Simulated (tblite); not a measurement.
## Polarizability calculation of CH$_{4}$BrFSn

The run: polarizability calculation of CH$_{4}$BrFSn. Method and program: GFN1-xTB, R-SCC (tblite 0.8.0).

The geometry comes from this level: PBE0-D4/def2-TZVP.

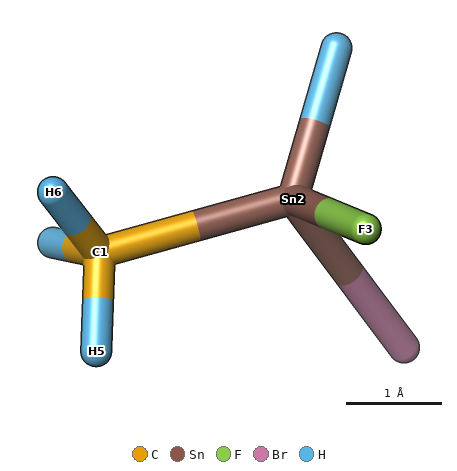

Figure 1. The input geometry (stick view, seen at a tilt; atoms are numbered from 1 in the order of the input). Sticks mark near contacts. Bond lengths as drawn: Br–Sn 2.47 Å, C–H 1.09 Å, C–Sn 2.12 Å, F–Sn 1.92 Å and H–Sn 1.70 Å.

**The input (script.py)**
```python
"""GFN1-xTB finite-field polarizability"""
import json
import numpy as np
from tblite.interface import Calculator
from tblite.library import ffi
from tblite.interface import symbols_to_numbers

symbols = list(map(str, np.loadtxt("geom.xyz", skiprows=2, usecols=0, dtype=str, ndmin=1)))
numbers = np.array(symbols_to_numbers(symbols))
positions = np.loadtxt("geom.xyz", skiprows=2, usecols=(1, 2, 3), ndmin=2) / 0.529177210903

def dipole(field):
    calc = Calculator("GFN1-xTB", numbers, positions, charge=0, uhf=0)
    calc.set("verbosity", 0)
    calc.set("accuracy", 0.01)
    calc.add("electric-field", ffi.new("double[3]", list(field)))
    return calc.singlepoint()

F = 0.001  # field step, atomic units
sp = dipole([0.0, 0.0, 0.0])
alpha = np.array([(dipole(F * v).get('dipole') - dipole(-F * v).get('dipole')) / (2 * F) for v in np.eye(3)])
print(f"E = {sp.get('energy'):.8f} Eh")
print("polarizability tensor (bohr^3)")
for row in alpha:
    print("".join(f"{v:12.4f}" for v in row))
w = np.linalg.eigvalsh((alpha + alpha.T) / 2)
print("principal values", np.round(w, 3), " isotropic %.3f" % w.mean())
out = {k: np.asarray(sp.get(k)).tolist() for k in ("energy", "gradient", "charges", "dipole", "orbital-energies", "orbital-occupations")}
out.update(symbols=symbols, positions=(positions * 0.529177210903).tolist(), alpha=alpha.tolist())
json.dump(out, open("results.json", "w"))
```

**File geom.xyz**
```
8

C     -0.265400     1.154200     0.187800
Sn     0.304900    -0.815900    -0.330200
F      1.789200    -1.241900     0.811400
Br    -1.477300    -2.392200     0.328700
H     -0.499500     1.169900     1.251300
H      0.559000     1.835900    -0.019700
H     -1.143800     1.446400    -0.386400
H      0.825000    -1.213900    -1.898700
```

Machine: 1 thread of Intel Xeon @ 2.50GHz (Skylake/Cascade Lake), 189 GiB of memory available, shared host.

Launch command:
```bash
python script.py
```

**What the program printed**
```
E = -15.82471192 Eh
polarizability tensor (bohr^3)
     84.6857      8.0003     -8.9645
      8.0003     99.1743      2.4169
     -8.9647      2.4166     79.0156
principal values [ 70.805  89.246 102.825]  isotropic 87.625
```

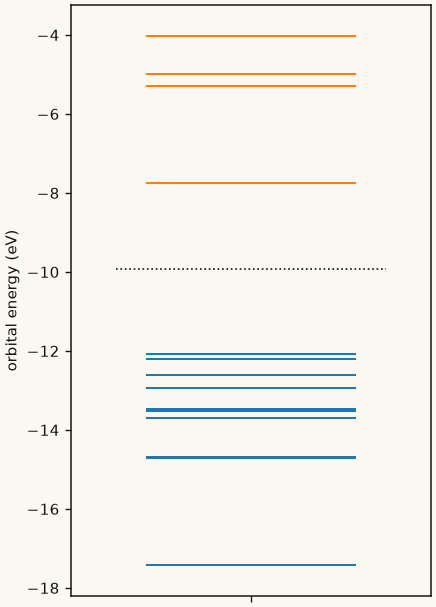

Figure 2. Orbital energies near the frontier; the dotted line parts filled from empty levels, and levels within 0.02 eV of each other stand side by side. Highest filled −12.08 eV, lowest empty −7.76 eV, 4.32 eV apart.

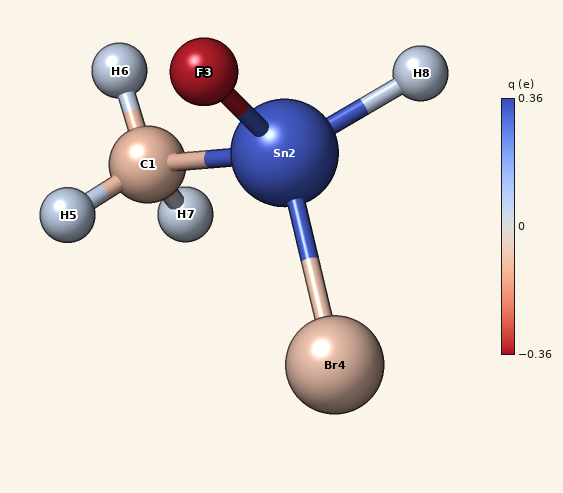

Figure 3. Mulliken charges, as the colour of each atom (ball-and-stick view, seen at a tilt; atoms are numbered from 1 in the order of the input). By element: C −0.09, Sn +0.33, F −0.34, Br −0.08 and H +0.04 to +0.05 e.

**Results in brief**

```csv
quantity,value
outcome,converged
total energy,−15.824712 hartree
basis functions,34
largest force,0.707 eV/Å
HOMO,−12.08 eV
LUMO,−7.76 eV
dipole moment,4.99 D
wall time,0.94 s
peak memory,0.067 GiB
```
